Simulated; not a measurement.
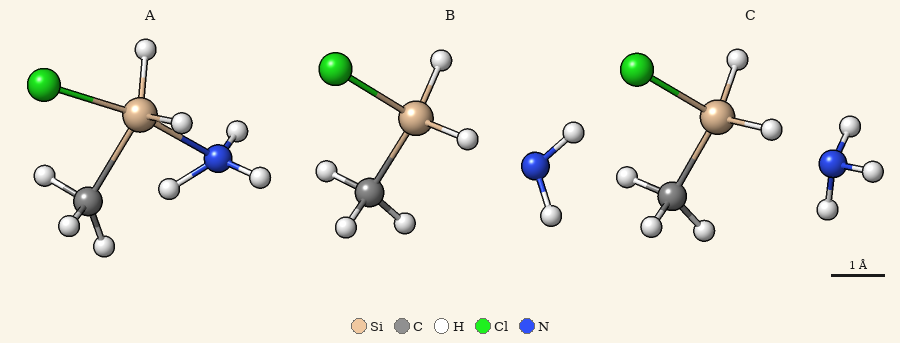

3 geometries from one relaxation of CH8ClNSi (started from a transition state, displaced along its imaginary mode), in shuffled order. Style: ball-and-stick. Shown at a tilt.

The calculation used an electronic-structure code, RKS PBE0-D4/def2-TZVP. (force threshold 0.005 eV/Å; at most 200 steps)

**Order the frames from highest to lowest energy.**

A, C, B. They are steps 0, 7, 45, at +1.662 eV, +0.046 eV relative to the last. The largest move after the best rigid fit is that of an H atom, 1.64 Å. By element the largest moves are H 1.64 Å, Si 0.48 Å, Cl 0.46 Å, C 0.39 Å, N 0.37 Å. Among the contacts that change: C–H 1.586 → 3.462 Å, H–Si 1.862 → 3.318 Å, N–Si 1.974 → 2.750 Å, C–Si 2.051 → 1.864 Å. Bonds break, among them: N–Si (1.97 → 2.75 Å). Among the angles between lasting bonds that change: Si–C–H 133.9° → 112.6°, C–Si–Cl 88.3° → 103.7°, H–N–H 120.6° → 107.2°. Over 36 accepted moves (45 points after the start) the energy falls by 1.662 eV. The largest force component goes from 1.7 to 0.0039 eV/Å. The line search rejected the trial steps at points 9, 16, 20, 22, 23, 26, 27, 37 and more of the run, counted from 0. The forces were under the threshold at step 12 (counted from 0), but the run went on from there.

Time and hardware: the PBE0-D4/def2-TZVP run behind this (12 atoms in its input) took 1.7 min of wall time on 4 threads of Arm Neoverse V2. Launch command: `dft run in.yaml --threads 4 --pin off --events-out ev --progress --plain --max-ram 9574MiB`. The host was shared with other jobs. The program was a development build.
